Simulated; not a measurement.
# C2H8BFSi: molecular dynamics

The plan is to follow the molecule's vibrations and see whether its bonds hold. The start is relaxed first. Runs: 250 steps of 0.5 fs under a Nosé-Hoover thermostat at 1000 K; 250 steps of 0.25 fs at constant energy, with velocities drawn for 300 K. SMILES of the start: CBC(F)[SiH3].

Method: RKS PBE0-D4/6-31G.

### Step 1. The system as given

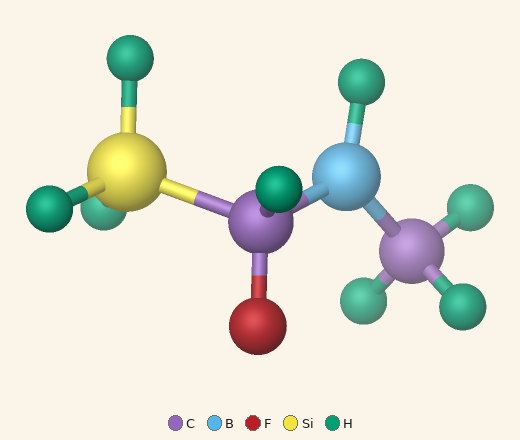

The starting structure, seen from a chosen angle (carbon purple, boron blue, fluorine red, silicon yellow, hydrogen teal).

Coordinates:

```xyz
13

C    -1.7033    1.0183    0.4262
B    -0.2704    0.5804    0.7128
C     0.7261    0.2836   -0.4802
F     0.2484    0.5479   -1.6967
Si    1.2854   -1.5164   -0.4145
H    -1.7282    2.0357   -0.1485
H    -2.2500    0.2952   -0.1836
H    -2.2556    1.2302    1.3640
H     0.0864    0.4636    1.8769
H     1.6544    0.9301   -0.3235
H     2.2277   -1.7795   -1.4609
H     0.1235   -2.3655   -0.5390
H     1.8759   -1.7585    0.8818
```

### Step 2. Relaxing the start

File input.yaml:

```yaml
crystal:
  periodic: [false, false, false]
  atoms:
    - { symbol: C, position_ang: [-1.7033, 1.0183, 0.4262] }
    - { symbol: B, position_ang: [-0.2704, 0.5804, 0.7128] }
    - { symbol: C, position_ang: [0.7261, 0.2836, -0.4802] }
    - { symbol: F, position_ang: [0.2484, 0.5479, -1.6967] }
    - { symbol: Si, position_ang: [1.2854, -1.5164, -0.4145] }
    - { symbol: H, position_ang: [-1.7282, 2.0357, -0.1485] }
    - { symbol: H, position_ang: [-2.25, 0.2952, -0.1836] }
    - { symbol: H, position_ang: [-2.2556, 1.2302, 1.364] }
    - { symbol: H, position_ang: [0.0864, 0.4636, 1.8769] }
    - { symbol: H, position_ang: [1.6544, 0.9301, -0.3235] }
    - { symbol: H, position_ang: [2.2277, -1.7795, -1.4609] }
    - { symbol: H, position_ang: [0.1235, -2.3655, -0.539] }
    - { symbol: H, position_ang: [1.8759, -1.7585, 0.8818] }
basis:
  gaussian: { orbitals: "6-31G" }
hamiltonian:
  xc: pbe0
  dispersion: d4
relax:
  f_tol: 0.02
  max_steps: 40
scf:
  lower_state_search: "off"
```

Launch:

```
$ dft run input.yaml --threads 1 --pin off --max-ram 2048MiB --backend cpu --events-out ev --progress --plain --runs-dir out
```

Standard output, shortened:

```text
Warning: RAYON_NUM_THREADS=1 ignored (pool sized by the plan → 1); use --threads N
[...]
Functional definition: PBE0
[...]
922 factors; integrals over basis functions are off by at most 2.2e-4 eV
[...]
mean field -13461.86948264 eV, -494.7145787042 hartree, gradient 7.6e-7 eV, S^2 0.000000; 0 other end points of the search recorded, 0 dependent functions left out
[...]
reference -13461.86950661 eV, -494.7145795850 hartree; 24, 24 occupied and 41, 41 virtual orbitals, 922 factors
relax step   1: F+E_penalty+E_count = -13462.08000481 eV  Δ(F+E_penalty+E_count) = +0.000e0 eV  max|allowed force component| = 4.599e0 eV/Å  Δτ_max = 0.0000 Å  (14 SCF iters, accepted)
[...]
relax step   6: F+E_penalty+E_count = -13462.66528979 eV  Δ(F+E_penalty+E_count) = -2.094e-3 eV  max|allowed force component| = 4.849e-2 eV/Å  Δτ_max = 0.0527 Å  (18 SCF iters, accepted)
[...]
relax step  11: F+E_penalty+E_count = -13462.66710900 eV  Δ(F+E_penalty+E_count) = -1.980e-4 eV  max|allowed force component| = 9.914e-2 eV/Å  Δτ_max = 0.0958 Å  (16 SCF iters, accepted)
[...]
relax step  16: F+E_penalty+E_count = -13462.67280931 eV  Δ(F+E_penalty+E_count) = -1.930e-3 eV  max|allowed force component| = 1.422e-1 eV/Å  Δτ_max = 0.0976 Å  (16 SCF iters, accepted)
[...]
relax step  19: F+E_penalty+E_count = -13462.67683101 eV  Δ(F+E_penalty+E_count) = +4.453e-4 eV  max|allowed force component| = 2.738e-1 eV/Å  Δτ_max = 0.1237 Å  (16 SCF iters, rejected (line search))
relax step  20: F+E_penalty+E_count = -13462.67733136 eV  Δ(F+E_penalty+E_count) = -5.510e-5 eV  max|allowed force component| = 1.786e-1 eV/Å  Δτ_max = 0.0618 Å  (18 SCF iters, accepted)
```

### Step 3. The output, continued: start relaxed

Output, continued, shortened:

```text
relax step  21: F+E_penalty+E_count = -13462.68032507 eV  Δ(F+E_penalty+E_count) = -2.994e-3 eV  max|allowed force component| = 5.038e-2 eV/Å  Δτ_max = 0.0672 Å  (17 SCF iters, accepted)
[...]
relax step  24: F+E_penalty+E_count = -13462.68356052 eV  Δ(F+E_penalty+E_count) = -6.444e-4 eV  max|allowed force component| = 6.855e-2 eV/Å  Δτ_max = 0.0373 Å  (17 SCF iters, accepted)
[...]
relax step  27: F+E_penalty+E_count = -13462.68474015 eV  Δ(F+E_penalty+E_count) = -4.440e-4 eV  max|allowed force component| = 7.641e-2 eV/Å  Δτ_max = 0.0080 Å  (13 SCF iters, accepted)
[...]
relax step  30: F+E_penalty+E_count = -13462.68536893 eV  Δ(F+E_penalty+E_count) = -1.100e-4 eV  max|allowed force component| = 1.357e-2 eV/Å  Δτ_max = 0.0290 Å  (17 SCF iters, accepted)
[...]
Atom 5 at    -1.864825     1.255583    -0.654453 Å, force     0.000840    -0.000935     0.008308 eV/Å
Atom 6 at    -2.379977     0.093471     0.592800 Å, force     0.010322     0.013973    -0.001866 eV/Å
Atom 7 at    -2.125478     1.763388     1.043727 Å, force     0.005147    -0.010814    -0.011001 eV/Å
Atom 8 at     0.061788     0.391125     1.887954 Å, force    -0.000843     0.001871    -0.000911 eV/Å
Atom 9 at     1.782225     0.947255    -0.075540 Å, force    -0.000531     0.000450    -0.001217 eV/Å
Atom 10 at     2.139088    -1.667778    -1.642298 Å, force    -0.000343    -0.000180     0.001211 eV/Å
Atom 11 at    -0.031540    -2.240373    -0.661986 Å, force     0.000861     0.000711    -0.000807 eV/Å
Atom 12 at     1.925985    -1.960002     0.791772 Å, force     0.000865    -0.001035    -0.000990 eV/Å
Dipole moment:     0.067751    -0.098884     0.312425 e Å
Checks for a lower state left out: stability, starts, cluster_reference, orbital_swaps, neighbouring_geometries, increment
```

Wall time 84 s (1 thread of Arm Neoverse V2, shared host); peak memory 0.15 GiB.

The steps of the relaxation, one in 2:

| step | energy from step 1 (eV) | largest force component (eV/Å) |
| --- | --- | --- |
| 1 | 0.0000 | 4.5990 |
| 3 | -0.5617 | 0.5234 |
| 5 | -0.5832 | 0.0919 |
| 7 | -0.5861 | 0.0272 |
| 9 | -0.5866 | 0.0238 |
| 11 | -0.5871 | 0.0991 |
| 13 | -0.5893 | 0.0872 |
| 15 | -0.5909 | 0.0466 |
| 17 | -0.5944 | 0.1223 |
| 19x | -0.5968 | 0.2738 |
| 21 | -0.6003 | 0.0504 |
| 23 | -0.6029 | 0.0825 |
| 25 | -0.6042 | 0.0825 |
| 27 | -0.6047 | 0.0764 |
| 29 | -0.6053 | 0.0114 |
| 31 | -0.6054 | 0.0328 |
| 32 | -0.6055 | 0.0140 |

Step 1 is the start. 2 steps were tried and not accepted (14, 19; marked x where the table lists them).

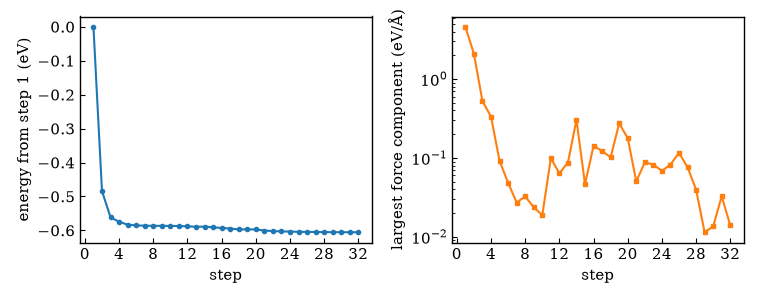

How energy and force went from step to step.

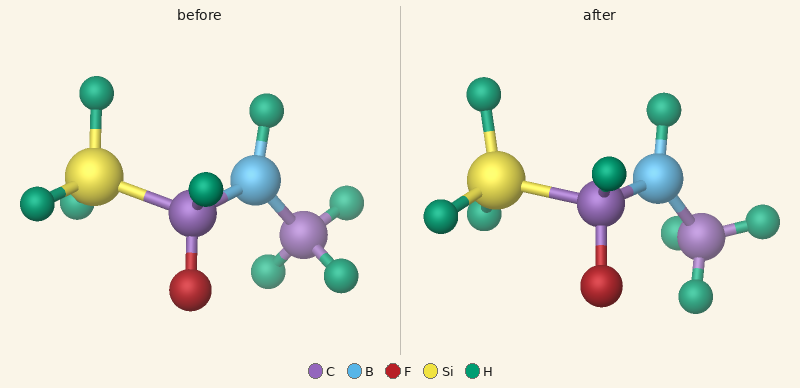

Before and after, at one scale.

After: Bond lengths: C1–B2 1.556 Å, B2–C3 1.545 Å, C3–F4 1.455 Å, C3–Si5 1.954 Å, C1–H6 1.093 Å, C1–H7 1.102 Å, C1–H8 1.099 Å, B2–H9 1.203 Å, C3–H10 1.098 Å, Si5–H11 1.499 Å, Si5–H12 1.501 Å, Si5–H13 1.503 Å. Angles (14 of 21 angles, heavy atoms first): C1–B2–C3 123.1°, B2–C3–F4 113.4°, B2–C3–Si5 108.4°, F4–C3–Si5 105.3°, C1–B2–H9 121.2°, C3–B2–H9 115.5°, B2–C1–H6 112.9°, B2–C1–H7 109.2°, B2–C1–H8 111.1°, B2–C3–H10 114.3°, F4–C3–H10 107.6°, Si5–C3–H10 107.3°, C3–Si5–H11 107.9°, C3–Si5–H12 109.5°.

### Step 4. Run 1

250 steps of 0.5 fs under a Nosé-Hoover thermostat at 1000 K, from the relaxed start.

File input.yaml:

```yaml
crystal:
  periodic: [false, false, false]
  atoms:
    - { symbol: C, position_ang: [-1.739012, 0.967552, 0.392456] }
    - { symbol: B, position_ang: [-0.266296, 0.615601, 0.752182] }
    - { symbol: C, position_ang: [0.841026, 0.431898, -0.310076] }
    - { symbol: F, position_ang: [0.434276, 0.842305, -1.64536] }
    - { symbol: Si, position_ang: [1.243039, -1.474925, -0.456378] }
    - { symbol: H, position_ang: [-1.864825, 1.255583, -0.654453] }
    - { symbol: H, position_ang: [-2.379977, 0.093471, 0.5928] }
    - { symbol: H, position_ang: [-2.125478, 1.763388, 1.043727] }
    - { symbol: H, position_ang: [0.061788, 0.391125, 1.887954] }
    - { symbol: H, position_ang: [1.782225, 0.947255, -0.07554] }
    - { symbol: H, position_ang: [2.139088, -1.667778, -1.642298] }
    - { symbol: H, position_ang: [-0.03154, -2.240373, -0.661986] }
    - { symbol: H, position_ang: [1.925985, -1.960002, 0.791772] }
basis:
  gaussian: { orbitals: "6-31G" }
hamiltonian:
  xc: pbe0
  dispersion: d4
md:
  timestep: 0.5
  n_steps: 250
  ensemble: nvt_nose_hoover
  temperature: 1000.0
  initial_velocities: maxwell_boltzmann
  seed: 912665
  nose_hoover: { tau: 300.0, chain_length: 1 }
scf:
  lower_state_search: "off"
```

Launch:

```
$ dft run input.yaml --threads 1 --pin off --max-ram 2048MiB --backend cpu --events-out ev --progress --plain --runs-dir out
```

Standard output, shortened:

```text
Warning: RAYON_NUM_THREADS=1 ignored (pool sized by the plan → 1); use --threads N
[...]
[... 1 set-up line as earlier in the session ...]
[...]
923 factors; integrals over basis functions are off by at most 2.1e-4 eV
[...]
mean field -13462.47568423 eV, -494.7368562018 hartree, gradient 2.6e-6 eV, S^2 0.000000; 0 other end points of the search recorded, 0 dependent functions left out
[...]
reference -13462.47570857 eV, -494.7368570963 hartree; 24, 24 occupied and 41, 41 virtual orbitals, 923 factors
md step     0: t =     0.00 fs  T =  1000.0 K  F+E_penalty+E_count = -13462.68544683 eV  E_kin = 1.421860 eV  conserved = -13461.26358685 eV  (14 SCF iters)
[...]
md step    17: t =     8.50 fs  T =   463.2 K  F+E_penalty+E_count = -13461.91949926 eV  E_kin = 0.658675 eV  conserved = -13461.26097954 eV  (18 SCF iters, 3 dispersion substeps)
[...]
md step    34: t =    17.00 fs  T =   547.8 K  F+E_penalty+E_count = -13462.03833302 eV  E_kin = 0.778837 eV  conserved = -13461.26048648 eV  (18 SCF iters, 3 dispersion substeps)
[...]
md step    51: t =    25.50 fs  T =   624.2 K  F+E_penalty+E_count = -13462.14760184 eV  E_kin = 0.887479 eV  conserved = -13461.26250342 eV  (17 SCF iters, 3 dispersion substeps)
[...]
md step    68: t =    34.00 fs  T =   552.5 K  F+E_penalty+E_count = -13462.04192374 eV  E_kin = 0.785610 eV  conserved = -13461.26051350 eV  (18 SCF iters, 3 dispersion substeps)
md step    69: t =    34.50 fs  T =   528.6 K  F+E_penalty+E_count = -13462.00718622 eV  E_kin = 0.751591 eV  conserved = -13461.25992941 eV  (18 SCF iters, 3 dispersion substeps)
```

### Step 5. The log goes on: dynamics from the start

The log, continued, shortened:

```text
md step    70: t =    35.00 fs  T =   511.0 K  F+E_penalty+E_count = -13461.98154920 eV  E_kin = 0.726571 eV  conserved = -13461.25944438 eV  (17 SCF iters, 3 dispersion substeps)
[...]
md step    93: t =    46.50 fs  T =   530.7 K  F+E_penalty+E_count = -13462.00925574 eV  E_kin = 0.754610 eV  conserved = -13461.26243623 eV  (20 SCF iters, 3 dispersion substeps)
[...]
md step   116: t =    58.00 fs  T =   590.9 K  F+E_penalty+E_count = -13462.08921960 eV  E_kin = 0.840181 eV  conserved = -13461.26138888 eV  (19 SCF iters, 3 dispersion substeps)
[...]
md step   139: t =    69.50 fs  T =   472.4 K  F+E_penalty+E_count = -13461.91449839 eV  E_kin = 0.671708 eV  conserved = -13461.26051358 eV  (19 SCF iters, 3 dispersion substeps)
[...]
md step   161: t =    80.50 fs  T =   366.6 K  F+E_penalty+E_count = -13461.75664993 eV  E_kin = 0.521241 eV  conserved = -13461.25969733 eV  (17 SCF iters, 3 dispersion substeps)
md step   162: t =    81.00 fs  T =   339.0 K  F+E_penalty+E_count = -13461.71692275 eV  E_kin = 0.482044 eV  conserved = -13461.25938533 eV  (17 SCF iters, 3 dispersion substeps)
```

### Step 6. The log goes on: dynamics from the start

The log, continued, shortened:

```text
md step   163: t =    81.50 fs  T =   322.2 K  F+E_penalty+E_count = -13461.69259018 eV  E_kin = 0.458154 eV  conserved = -13461.25914883 eV  (17 SCF iters, 3 dispersion substeps)
[...]
md step   181: t =    90.50 fs  T =   437.9 K  F+E_penalty+E_count = -13461.85247884 eV  E_kin = 0.622648 eV  conserved = -13461.25987203 eV  (17 SCF iters, 3 dispersion substeps)
[...]
md step   199: t =    99.50 fs  T =   495.4 K  F+E_penalty+E_count = -13461.92610389 eV  E_kin = 0.704378 eV  conserved = -13461.25935889 eV  (18 SCF iters, 3 dispersion substeps)
[...]
md step   217: t =   108.50 fs  T =   613.3 K  F+E_penalty+E_count = -13462.08894191 eV  E_kin = 0.872002 eV  conserved = -13461.26156265 eV  (18 SCF iters, 3 dispersion substeps)
[...]
Atom 5 at    -2.056919     1.402840     1.160776 Å, force    -0.397575     0.056623    -0.552087 eV/Å
Atom 6 at    -1.589463     1.346680    -0.659708 Å, force    -1.378253    -0.190693     0.001185 eV/Å
Atom 7 at    -2.122383    -0.183490     0.329330 Å, force    -0.331281     0.522518    -0.496660 eV/Å
Atom 8 at     0.196140     0.317644     1.647524 Å, force     0.401906    -0.188563     2.013338 eV/Å
Atom 9 at     1.854349     1.126195    -0.236020 Å, force     0.574436    -0.202092     0.271086 eV/Å
Atom 10 at     1.447618    -1.738099    -1.802244 Å, force    -0.487093    -0.202968     0.802361 eV/Å
Atom 11 at    -0.102680    -1.941118     0.318565 Å, force    -0.898901    -0.397437    -0.166621 eV/Å
Atom 12 at     2.183222    -2.057477     0.567430 Å, force     0.039435     0.355472    -0.155774 eV/Å
Dipole moment:     0.150129    -0.139509     0.282973 e Å
Checks for a lower state left out: stability, starts, cluster_reference, orbital_swaps, neighbouring_geometries, increment
```

It took 9.6 min on 1 thread of Arm Neoverse V2, shared host; peak memory 0.12 GiB.

### Step 7. Frames and traces

One step in 13; energies are changes from step 0:

| time (fs) | T (K) | potential energy change (meV/atom) | conserved energy change (meV/atom) |
| --- | --- | --- | --- |
| 0.0 | 1000 | 0.0 | 0.00 |
| 6.5 | 398 | 66.1 | 0.28 |
| 13.0 | 551 | 49.4 | 0.25 |
| 19.5 | 448 | 60.8 | 0.29 |
| 26.0 | 571 | 47.2 | 0.14 |
| 32.5 | 601 | 44.1 | 0.15 |
| 39.0 | 624 | 41.7 | 0.15 |
| 45.5 | 457 | 60.1 | 0.18 |
| 52.0 | 467 | 59.3 | 0.24 |
| 58.5 | 584 | 46.7 | 0.18 |
| 65.0 | 486 | 57.7 | 0.21 |
| 71.5 | 606 | 44.7 | 0.13 |
| 78.0 | 536 | 52.7 | 0.16 |
| 84.5 | 475 | 59.6 | 0.19 |
| 91.0 | 454 | 62.4 | 0.28 |
| 97.5 | 616 | 44.9 | 0.18 |
| 104.0 | 485 | 59.7 | 0.21 |
| 110.5 | 660 | 40.9 | 0.12 |
| 117.0 | 566 | 51.7 | 0.21 |
| 123.5 | 485 | 61.1 | 0.22 |
| 125.0 | 511 | 58.4 | 0.19 |

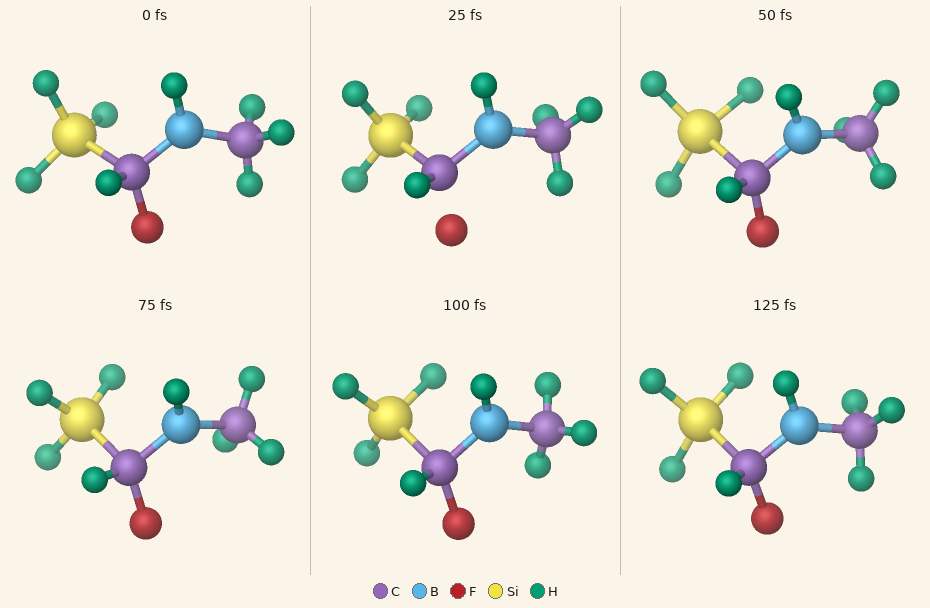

Six frames of the run, seen from a chosen angle. Sticks join atoms within a bonding distance in each frame.

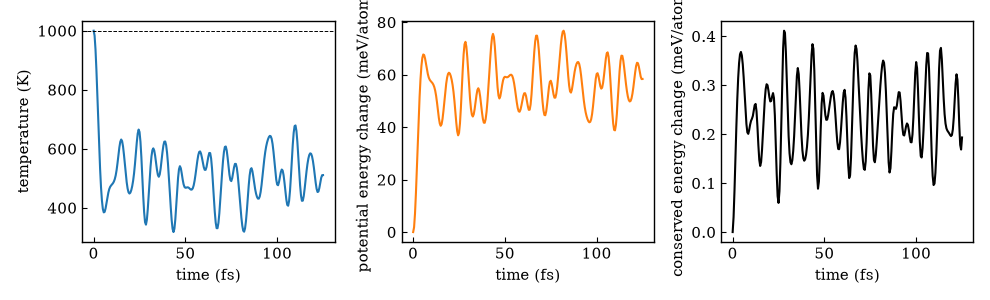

Time series of the run, each on its own scale. The dashed line is the set temperature.

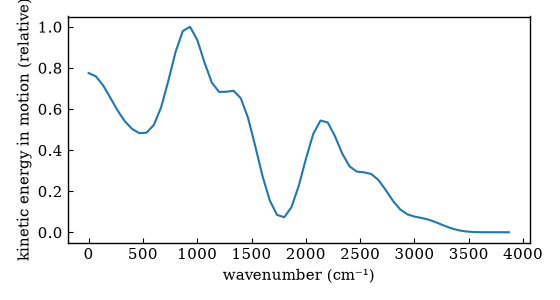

Power spectrum of the mass-weighted velocities; a run of 125 fs resolves no finer than about 530 cm⁻¹.

Maxima of the velocity power spectrum (cm⁻¹, relative height; resolution about 530 cm⁻¹): 930 (100), 1330 (69), 2130 (54).

(Part 1 of 2 ends here.)
